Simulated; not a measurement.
# Single-point calculation of CuO2

- system: CuO2 (Fm-3m, 3 atoms in the cell)
- method: DFT PBE+U, scalar-relativistic, plane waves, PAW, Ueff = 4 eV on Cu d, spin-polarised

The structure was built on a prototype by a generator; it need not be a known phase. It belongs to a series of runs on one base structure; here: volume fm: 1.0 V/V0. Figures and captions count atoms from 1; the log counts them from 0 in places.

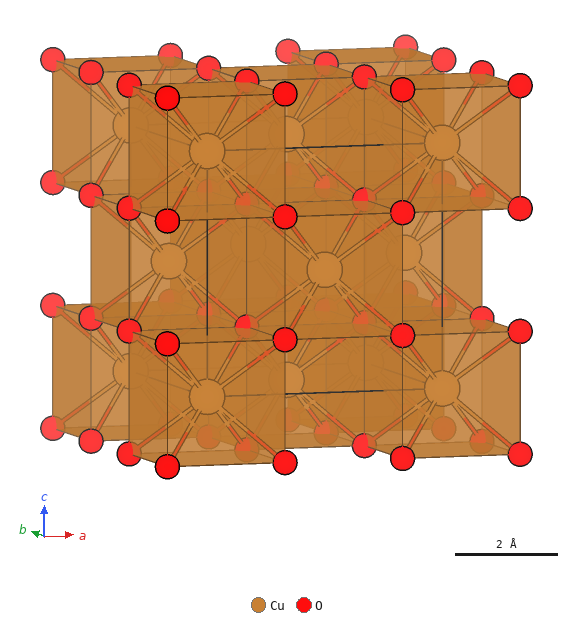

**Figure 1.** The input geometry (polyhedral view of the cell 4 times as large as that of the calculation, set on its symmetry axes, seen slightly off an axis; polyhedra are completed across the faces of the cell). An atom can appear more than once, as a periodic image.

**Input file**
```yaml
crystal:
  lattice:
    - [0.0, 2.444147234, 2.444147234]
    - [2.444147234, 0.0, 2.444147234]
    - [2.444147234, 2.444147234, 0.0]
  atoms:
    - { symbol: Cu, position: [0.0, 0.0, 0.0], spin: 1.0 }
    - { symbol: O, position: [0.25, 0.25, 0.25] }
    - { symbol: O, position: [0.75, 0.75, 0.75] }
basis:
  ecutwfc: 420
kpoints:
  mp_grid: { grid: [14, 14, 14] }
hamiltonian:
  xc: pbe
  hubbard: { sites: [{ species: Cu, l: d, u_eff: 4.0 }] }
scf:
  occupations: { method: gaussian, width: 0.1 }
output:
  forces: true
  stress: true
  eigenvalues: true
  populations: true
  write_density: true
  write_potential: true
  elf: true
  volumetric_format: npy
magnetization:
  spin_polarized: true
```

Hardware: 1 thread of Arm Neoverse V1, 24 GiB of memory available, shared host.

Command:
```bash
dft run input.yaml --threads 1 --pin off --max-ram 2560MiB --backend cpu --events-out ev --progress --plain --runs-dir out
```

**Output**
```
Cu: projections on atomic orbitals take those of the free atom [Ne] 3s2 3p6 3d10 4s1, of charge +0.00 (hamiltonian.pseudopotentials.projection_atoms); the dataset's partial waves leave at most 2.0e-6 of an orbital's norm unspanned inside its sphere
O: projections on atomic orbitals take those of the free atom [He] 2s2 2p4, of charge +0.00 (hamiltonian.pseudopotentials.projection_atoms); the dataset's partial waves leave at most 1.9e-8 of an orbital's norm unspanned inside its sphere
Engine: dft, aarch64-unknown-linux-gnu
Pseudopotentials: kind: paw
Pseudopotential: Cu, paw, valence charge 19, recommended cutoff 420 eV (normal), Cu.paw
Pseudopotential: O, paw, valence charge 6, recommended cutoff 420 eV (normal), O.paw
Functional definition: PBE
  parameter kappa = 0.804
  parameter beta = 0.06672455060314922
  exchange = pbe_x(kappa = kappa, mu = beta*pi^2/3)
  correlation = pbe_c(beta = beta)
Crystal: 3 atoms, lattice volume = 29.202 Å³
Basis set: ecut = 420 eV, 537 PW (Γ), exchange–correlation on 48×48×48 points (8 copies of the dense FFT grid, shifted against one another)
Bands: 20, of which v1, the nominal top of the filled ones, is band 16 counted from 1 (15 counted from 0)
Symmetry: 48 space group operations
Space group: Fm-3m (ITA 225), of the structure as read, at distance tolerance 3.1e-5 Å
Magnetic group: BNS 225.116 (UNI 1618), of the structure as read, at distance tolerance 3.1e-5 Å
k-points: 104 of 2744
Non-local potential: Cu, projectors of the file, l = 0: 3, l = 1: 2, l = 2: 3, l = 3: 1
Non-local potential: O, projectors of the file, l = 0: 2, l = 1: 2, l = 2: 1
PAW form: soft (Blöchl's): semilocal exchange-correlation on the pseudo side does not see the compensation charge
PAW one-centre angular grid: Cu, 590 points (default); XC on 64 Gauss nodes
PAW one-centre angular grid: O, 110 points (default); XC on 64 Gauss nodes
Initial density: superposition of atomic densities (chi_scale 0.1, normalization cell, long waves kept (reshape's long-wave potential 0.00 eV rms))
Starting moments: Σ|m| = 1 μB on 1 of 3 sites
Initial wavefunctions: pseudopotential atomic-orbital guess
Functional: x = pbe(κ = 0.804, μ = 0.2195149727645171), c = pbe(β = 0.06672455060314922)
SCF iter   1: F=—  HF=-7753.546224 eV  |F-HF|=—  |Δ(HF+E_count)|=         —  Δρ=1.55e-1 (↑3.65e-2 ↓1.55e-1)  dr2=5.94e0  dr2_m=1.70e0  M=0.312 μB ∫|m|=0.321 μB  β_m=0.30  ethr=3.10e-3  ⟨swp⟩=4.4  Hψ=15913  notcnv=0
preconditioner: auto → Kerker (q_TF=auto, 2.756 Å⁻¹)  [metal: Δε(μ)=0.006 eV  Ē_g=14.160 eV  σ=0.100 eV  W_gap=0.03  n_scr=14 (ndim 8)  ℏωp=33.0 eV  f_vac=0.045  D(μ)=3.51/eV (n_scr^D=58)]
spin=Collinear: Kerker preconditioning applied to the charge; magnetization (m = ρ↑ − ρ↓) channel mixes plain (no charge-response kernel on spin).
SCF iter   2: F=—  HF=-7752.827318 eV  |F-HF|=—  |Δ(HF+E_count)|=   7.19e-1  Δρ=5.87e-2 (↑5.87e-2 ↓3.93e-2)  dr2=7.59e-1  dr2_m=2.51e-1  M=1.210 μB ∫|m|=1.213 μB  β_m=0.30  ethr=3.10e-3  ⟨swp⟩=2.5  Hψ=9288  notcnv=0  defer=29
SCF iter   3: F=—  HF=-7752.883494 eV  |F-HF|=—  |Δ(HF+E_count)|=   5.62e-2  Δρ=4.04e-2 (↑3.24e-2 ↓4.04e-2)  dr2=7.93e-2  dr2_m=3.20e-1  M=1.363 μB ∫|m|=1.370 μB  β_m=0.30  ethr=2.45e-3  ⟨swp⟩=2.0  Hψ=8421  notcnv=0  defer=7
SCF iter   4: F=—  HF=-7753.132423 eV  |F-HF|=—  |Δ(HF+E_count)|=   2.49e-1  Δρ=4.00e-2 (↑4.00e-2 ↓3.15e-2)  dr2=4.63e-1  dr2_m=1.98e-1  M=1.565 μB ∫|m|=1.576 μB  β_m=1.00  ethr=2.56e-4  ⟨swp⟩=2.0  Hψ=8114  notcnv=0  defer=7
SCF iter   5: F=—  HF=-7753.195953 eV  |F-HF|=—  |Δ(HF+E_count)|=   6.35e-2  Δρ=1.54e-2 (↑1.40e-2 ↓1.54e-2)  dr2=4.84e-3  dr2_m=5.63e-2  M=1.748 μB ∫|m|=1.781 μB  β_m=0.30  ethr=2.56e-4  ⟨swp⟩=2.0  Hψ=8798  notcnv=0  defer=25
SCF iter   6: F=—  HF=-7753.238003 eV  |F-HF|=—  |Δ(HF+E_count)|=   4.21e-2  Δρ=1.65e-2 (↑1.65e-2 ↓1.53e-2)  dr2=9.51e-2  dr2_m=4.26e-2  M=1.845 μB ∫|m|=1.882 μB  β_m=1.00  ethr=1.56e-5  ⟨swp⟩=2.0  Hψ=8010  notcnv=0  defer=25
SCF iter   7: F=—  HF=-7753.260400 eV  |F-HF|=—  |Δ(HF+E_count)|=   2.24e-2  Δρ=1.68e-2 (↑5.16e-3 ↓1.68e-2)  dr2=4.89e-2  dr2_m=2.62e-2  M=1.908 μB ∫|m|=1.959 μB  β_m=0.30  ethr=1.56e-5  ⟨swp⟩=2.0  Hψ=8551  notcnv=0  defer=25
SCF iter   8: F=—  HF=-7753.277903 eV  |F-HF|=—  |Δ(HF+E_count)|=   1.75e-2  Δρ=1.19e-2 (↑5.90e-3 ↓1.19e-2)  dr2=2.38e-2  dr2_m=1.59e-2  M=1.950 μB ∫|m|=2.005 μB  β_m=1.00  ethr=1.56e-5  ⟨swp⟩=1.5  Hψ=5711  notcnv=0  defer=29
SCF iter   9: F=—  HF=-7753.286883 eV  |F-HF|=—  |Δ(HF+E_count)|=   8.98e-3  Δρ=5.07e-3 (↑5.07e-3 ↓4.54e-3)  dr2=9.09e-3  dr2_m=3.39e-3  M=2.014 μB ∫|m|=2.076 μB  β_m=1.00  ethr=1.56e-5  ⟨swp⟩=2.1  Hψ=6087  notcnv=0  defer=29
SCF iter  10: F=—  HF=-7753.293847 eV  |F-HF|=—  |Δ(HF+E_count)|=   6.96e-3  Δρ=2.79e-3 (↑2.79e-3 ↓2.68e-3)  dr2=4.57e-5  dr2_m=1.97e-3  M=2.059 μB ∫|m|=2.125 μB  β_m=1.00  ethr=1.56e-5  ⟨swp⟩=2.1  Hψ=5488  notcnv=0  defer=29
SCF iter  11: F=—  HF=-7753.299896 eV  |F-HF|=—  |Δ(HF+E_count)|=   6.05e-3  Δρ=2.04e-3 (↑1.77e-3 ↓2.04e-3)  dr2=4.01e-4  dr2_m=8.29e-4  M=2.092 μB ∫|m|=2.160 μB  β_m=1.00  ethr=1.48e-7  ⟨swp⟩=2.1  Hψ=7706  notcnv=0  defer=29
SCF iter  12: F=—  HF=-7753.304218 eV  |F-HF|=—  |Δ(HF+E_count)|=   4.32e-3  Δρ=1.47e-3 (↑1.40e-3 ↓1.47e-3)  dr2=2.46e-5  dr2_m=5.40e-4  M=2.119 μB ∫|m|=2.189 μB  β_m=0.30  ethr=1.48e-7  ⟨swp⟩=2.4  Hψ=6665  notcnv=0  defer=29
Mixer restart at iter 12: flushing history
spin-set hold released at iteration 12 (site moments contracting): the magnetisation degrees of freedom join the quasi-Newton model from the next iteration; the mixer history was flushed
SCF iter  13: F=—  HF=-7753.307717 eV  |F-HF|=—  |Δ(HF+E_count)|=   3.50e-3  Δρ=1.92e-3 (↑1.89e-3 ↓1.92e-3)  dr2=8.66e-5  dr2_m=9.44e-4  M=2.137 μB ∫|m|=2.208 μB  β_m=0.49  ethr=7.94e-8  ⟨swp⟩=2.0  Hψ=7326  notcnv=0  defer=29
SCF iter  14: F=—  HF=-7753.312908 eV  |F-HF|=—  |Δ(HF+E_count)|=   5.19e-3  Δρ=2.71e-3 (↑2.20e-3 ↓2.71e-3)  dr2=1.20e-3  dr2_m=1.22e-3  M=2.195 μB ∫|m|=2.270 μB  β_m=0.70  ethr=7.94e-8  ⟨swp⟩=3.0  Hψ=8876  notcnv=0  defer=29
SCF iter  15: F=—  HF=-7753.314308 eV  |F-HF|=—  |Δ(HF+E_count)|=   1.40e-3  Δρ=3.81e-3 (↑1.99e-3 ↓3.81e-3)  dr2=3.38e-3  dr2_m=1.34e-3  M=2.246 μB ∫|m|=2.323 μB  β_m=0.68  ethr=7.94e-8  ⟨swp⟩=3.0  Hψ=9221  notcnv=0  defer=29
SCF iter  16: F=—  HF=-7753.314177 eV  |F-HF|=—  |Δ(HF+E_count)|=   1.31e-4  Δρ=1.00e-3 (↑1.00e-3 ↓6.78e-4)  dr2=2.69e-5  dr2_m=1.86e-4  M=2.268 μB ∫|m|=2.347 μB  β_m=0.69  ethr=7.94e-8  ⟨swp⟩=2.7  Hψ=7896  notcnv=0  defer=30
SCF iter  17: F=—  HF=-7753.314262 eV  |F-HF|=—  |Δ(HF+E_count)|=   8.46e-5  Δρ=3.00e-4 (↑3.00e-4 ↓2.87e-4)  dr2=6.91e-7  dr2_m=2.29e-5  M=2.282 μB ∫|m|=2.363 μB  β_m=0.76  ethr=7.94e-8  ⟨swp⟩=2.3  Hψ=6652  notcnv=0  defer=45
SCF iter  18: F=—  HF=-7753.314276 eV  |F-HF|=—  |Δ(HF+E_count)|=   1.48e-5  Δρ=1.43e-4 (↑8.32e-5 ↓1.43e-4)  dr2=4.14e-6  dr2_m=2.19e-6  M=2.289 μB ∫|m|=2.370 μB  β_m=0.88  ethr=2.23e-9  ⟨swp⟩=2.9  Hψ=8632  notcnv=0  defer=45
SCF iter  19: F=—  HF=-7753.314277 eV  |F-HF|=—  |Δ(HF+E_count)|=   8.28e-7  Δρ=7.05e-5 (↑2.31e-5 ↓7.05e-5)  dr2=1.80e-6  dr2_m=1.54e-7  M=2.291 μB ∫|m|=2.372 μB  β_m=0.80  ethr=2.23e-9  ⟨swp⟩=2.0  Hψ=6303  notcnv=0  defer=45
iter 20 met the thresholds in force, and the SCF goes on: an eigenvalue changes by 0.74 meV, over its tolerance of 0.50 meV (output.eigenvalues, Limitations)
SCF iter  20: F=-7753.314277 eV  HF=-7753.314277 eV  |F-HF|=7.59e-9  |Δ(HF+E_count)|=   2.49e-7  Δρ=9.71e-6 (↑2.57e-6 ↓9.71e-6)  dr2=2.64e-8  dr2_m=7.16e-9  M=2.291 μB ∫|m|=2.372 μB  β_m=0.90  ethr=3.23e-10  ⟨swp⟩=7.2  Hψ=25515  notcnv=0
SCF iter  21: F=-7753.314277 eV  HF=-7753.314277 eV  |F-HF|=1.10e-9  |Δ(HF+E_count)|=   1.44e-8  Δρ=3.16e-6 (↑1.41e-6 ↓3.16e-6)  dr2=6.28e-9  dr2_m=3.22e-10  M=2.291 μB ∫|m|=2.372 μB  ethr=8.53e-11  ⟨swp⟩=5.0  Hψ=20672  notcnv=0
SCF 1 converged in 21 iterations: F = -7753.314277 eV  dr2 = 6.28e-9
  greatest PAW one-centre occupation: 1.000 electrons in one spin orbital (limit 2), on the Cu atom at site 0 (counted from 0), in its partial waves of l = 0
```

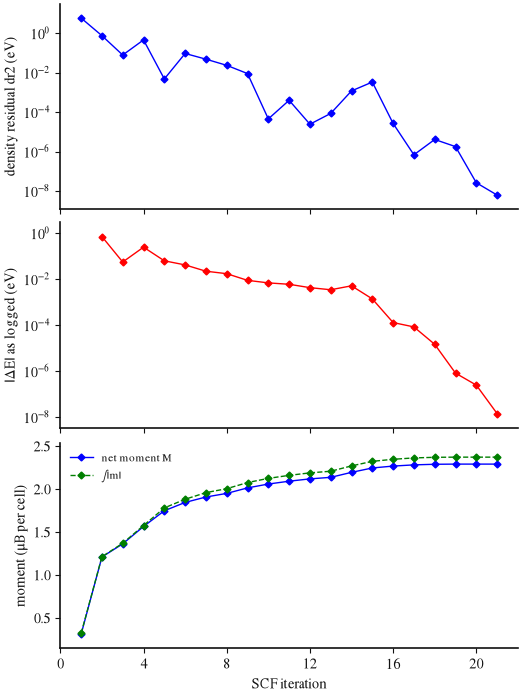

**Figure 2.** Convergence of the self-consistent field: density residual dr2, size of the energy change and magnetic moment against the SCF iteration. The residual falls unevenly and jumps up by a factor of two or more 7 times on the way down. The net moment goes from 0.3 to 2.3 μB per cell.

```
the search or the solves at the SCF's close seem to have found levels that the self-consistency loop had missed (the run counts 1). By its estimate they hold under 1e-12 electrons; where the run keeps them, the occupations were computed again with them
SCF converged after 21 iterations
an eigenvalue changed by more than its tolerance at an iteration that met the thresholds in force, so the SCF went on 1 time: the last check found none over its tolerance
Magnetization: 2.2911 μB (16.6455 up, 14.3545 down)
Absolute magnetization: 2.3707 μB (∫|ρ↑−ρ↓|, with the PAW one-centre terms)
Spin contamination: 0.0077 ħ² per cell (⟨S²⟩ above its minimum at these occupations)
Per-site moments (μB) at R_I (Å): [(0.6389771843760624, 0.8731361080338059), (0.8060041926201248, 0.8731361080338059), (0.8060041926201249, 0.8731361080338059)]
Free energy (F): -7753.314277 eV
Harris-Foulkes:  -7753.314277 eV  (|F-HF|=1.10e-9)
Internal energy: -7753.303128 eV  (E = F + TS)
E sigma→0 (E₀):  -7753.308703 eV
Entropy (-TS):   -0.011149 eV (-3.716 meV/atom)
Fermi energy:    8.512511 eV
--- Per-component energies (eV) ---
  E_band       = -499.319926
  E_kinetic    = 637.565403
  E_local      = -5392.435607  (includes V_loc(G=0)·N_el)
  E_nonlocal   = 486.223548
  E_hartree    = 2299.734780
  E_xc         = -233.109180
  E_vxc        = -298.529351  (∫ρ·V_xc dr)
  E_hubbard    = 1.153821  (on-site DFT+U / exact-exchange correction)
  E_vhub       = -16.285737  (the Hubbard potential's part of the band-sum identity)
  E_paw        = -1974.266356  (= ΣΔE_a)
  E_vpaw       = -515.326532  (= ΣTr[D̂ρ^β])
  E_aug_tail   = 0.004647  (compensation charges beyond the density's cutoff)
  E_ewald      = -3578.174184
  E_smearing   = -0.011149  (= −TS)
  E_closure    = -0.000000  (closes the sum)
  Σ components = -7753.314277   (vs F -7753.314277, Δ=0.00e0)
--- Forces (eV/Å), atoms counted from 1 ---
  atom   1  Cu    -0.00000000     0.00000000    -0.00000000
  atom   2  O     -0.00000000    -0.00000000    -0.00000000
  atom   3  O     -0.00000000     0.00000000     0.00000000
  max |Σ_I F_I| component: 3.70e-17 eV/Å
--- Stress (GPa, compression-positive) ---
       -0.010590       0.000000      -0.000000
       -0.000000      -0.010590      -0.000000
        0.000000       0.000000      -0.010590
  P = ⅓ Tr σ = -0.0106 GPa (-0.106 kbar)
--- Band table (eV; the first three rows and the last of 208) ---
  k-point 0 ↑: bands = ["-103.4578", "-60.8059", "-60.8059", "-60.8059", "-11.0314", "-7.5547", "2.4016", "2.4016", "2.4016", "4.9063", "4.9063", "7.3136", "7.3136", "7.3136", "7.9173", "7.9173", "7.9173", "14.3929", "20.9443", "20.9443"]
  k-point 1 ↑: bands = ["-103.4578", "-60.8060", "-60.8059", "-60.8059", "-10.9870", "-7.6095", "2.4316", "2.4316", "2.4932", "4.8849", "4.8849", "7.0636", "7.2552", "7.2552", "7.9223", "7.9280", "7.9280", "14.5910", "20.7799", "21.0682"]
  k-point 2 ↑: bands = ["-103.4578", "-60.8063", "-60.8060", "-60.8060", "-10.8571", "-7.7658", "2.5184", "2.5184", "2.7571", "4.8307", "4.8307", "6.5276", "7.0862", "7.0862", "7.7960", "7.9579", "7.9579", "15.1292", "20.4233", "21.4280"]
  k-point 103 ↓: bands = ["-102.6028", "-59.9795", "-59.9792", "-59.9786", "-7.9216", "-7.7100", "2.9625", "3.4760", "5.4680", "5.6425", "5.6775", "5.7925", "6.4129", "7.8391", "8.5836", "9.6210", "10.5070", "18.9104", "21.2207", "22.8445"]
Occupation matrices written to [file]
--- Löwdin populations: 3 sites ---
  site symbol       q [e]    m [muB]
     0     Cu     17.7865     0.5148
     1      O      6.5466     0.8942
     2      O      6.5466     0.8942
  spilling = 0.003884 (of n_electrons = 31.000000)
```

**File populations.tsv**
```
# site	symbol	l	j	q_up	q_dn
# orbitals = lowdin
# n_electrons = 31.000000
# spilling = 0.003884
# projection_atom_Cu: [Ne] 3s2 3p6 3d10 4s1
# projection_atom_O: [He] 2s2 2p4
0	Cu	0_3S	-	0.999103	0.999081
0	Cu	0_4S	-	0.223059	0.258418
0	Cu	1_3P	-	2.999568	2.999419
0	Cu	2_3D	-	4.928910	4.378906
1	O	0_2S	-	0.962086	0.952278
1	O	1_2P	-	2.758322	1.873884
2	O	0_2S	-	0.962086	0.952278
2	O	1_2P	-	2.758322	1.873884
```

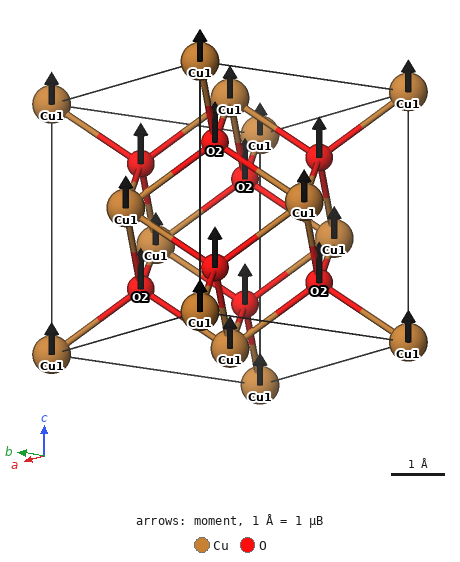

**Figure 3.** Magnetic moments of the sites as black arrows (ball-and-stick view of the cell 4 times as large as that of the calculation, set on its symmetry axes, seen at an oblique angle; atoms are numbered from 1 in the order of the input); small moments hardly show. The run is collinear, so the axis drawn is arbitrary. Site moments: O2, O3 (0.81 μB); Cu1 (0.64 μB). They are counted near the atoms and needn't add up to the moment of the cell.

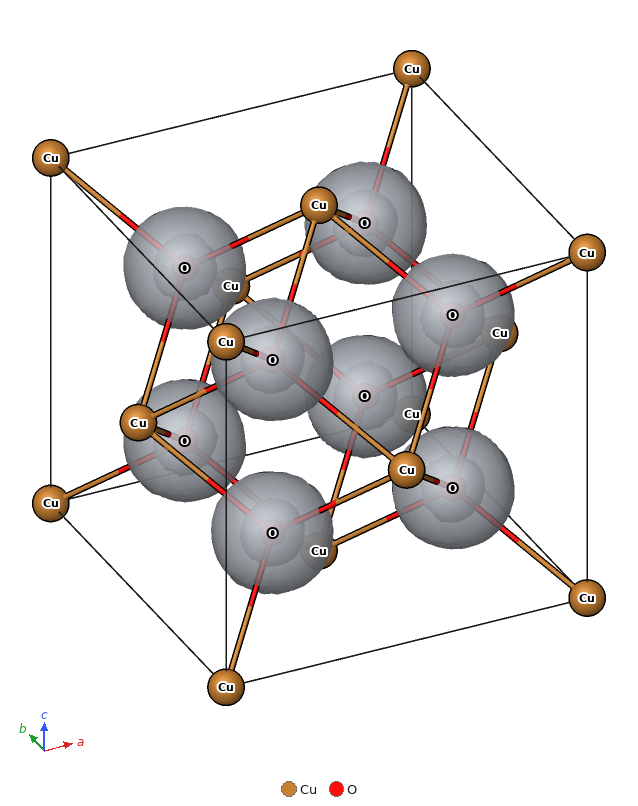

**Figure 4.** Isosurface of the ELF at 0.75 (grey), seen at an oblique angle. Only the valence region is drawn (cores and ρ < 0.01 e/Å³ removed). Sticks mark near contacts. The outline is the cell set on symmetry axes. Along the contacts the grid gives the following. Cu–O (2.12 Å): the ELF is about 0.15 at the midpoint; no shared pair; the contact is polar. The fields are those of the smooth PAW valence density.

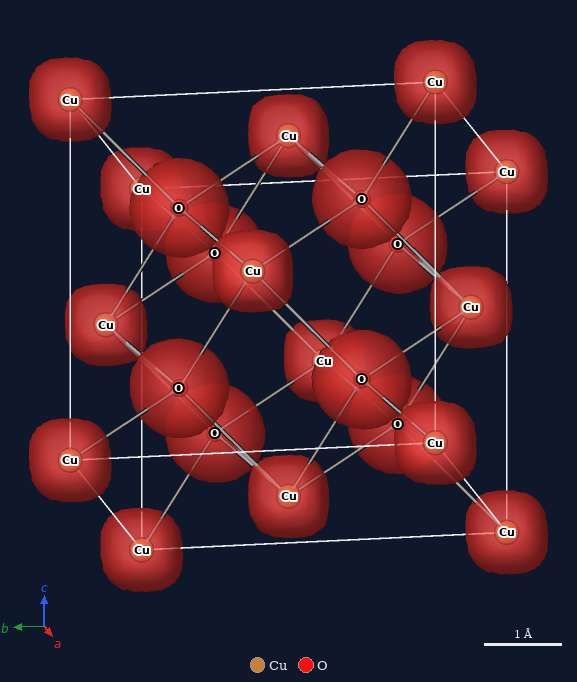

**Figure 5.** Isosurface of the spin density at +0.2 e/Å³ (red), seen at an oblique angle. Sticks mark near contacts. The outline is the cell set on symmetry axes. The cell of the calculation (3 atoms) carries 2.3 μB net.

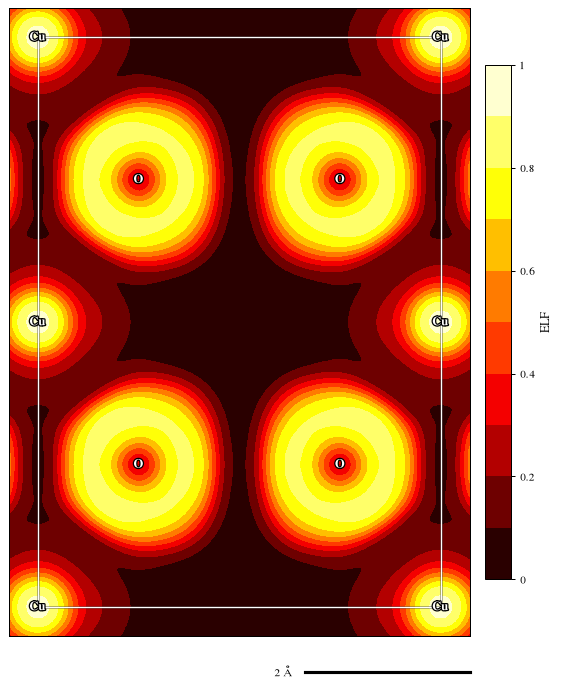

**Figure 6.** Electron localisation function on the (110) plane of the conventional cell. Atoms in the plane: Cu and O. Cu–O (2.12 Å): the ELF is about 0.15 at the midpoint; no shared pair; the contact is polar. The strong features right at Cu lie inside the PAW spheres (semicore, d or f shells) and say nothing about bonding.

**Results in brief**

```json
{"quantity": "outcome", "value": "converged"}
{"quantity": "space group (tolerance 0.01 Å)", "value": "Fm-3m (225)"}
{"quantity": "electrons treated", "value": "31"}
{"quantity": "free energy", "value": "−7753.3143 eV"}
{"quantity": "Fermi energy", "value": "8.513 eV"}
{"quantity": "gap on the k-point mesh", "value": "none (metallic)"}
{"quantity": "net moment of the cell", "value": "2.29 μB"}
{"quantity": "integrated absolute moment", "value": "2.37 μB"}
{"quantity": "pressure", "value": "−0.01 GPa"}
{"quantity": "largest force (length of the vector)", "value": "under 0.001 eV/Å"}
{"quantity": "wall time", "value": "19 s"}
{"quantity": "peak memory", "value": "0.41 GiB"}
```

**Notes**

The electronic state found may not be the lowest one.
